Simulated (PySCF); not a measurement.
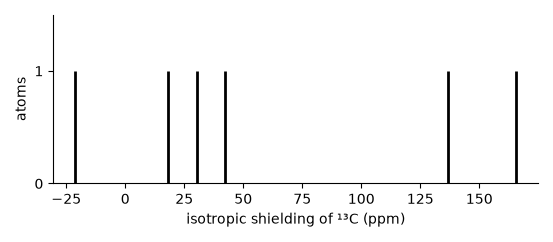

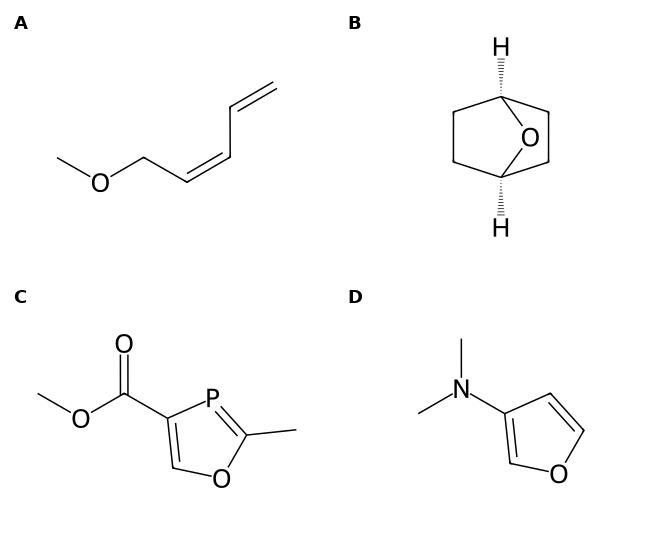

The sticks are computed shieldings of one of the molecules, for one fixed geometry (GFN2-xTB) with near-equal lines merged to their mean. Low shielding means a high chemical shift. Method: GIAO PBE0/pcSseg-1 NMR shielding, non-relativistic, gas phase (PySCF 2.14.0).

Which molecule gives this pattern?

Answer. C, `COC(=O)c1coc(C)p1`. Its 6 C atoms give lines at −21.2, 18.1, 30.3, 42.3, 136.9, 165.6 ppm.

The geometry is semi-empirical. Around P such bond lengths and angles can be off by a tenth of an ångström or more and by several degrees, and values that hang on the shape move with them.

Time and hardware: 4 timed runs behind this (PBE0/pcSseg-1 NMR shielding; inputs of 17 atoms) took 18 to 38 s of wall time each, on one thread (processor not recorded).
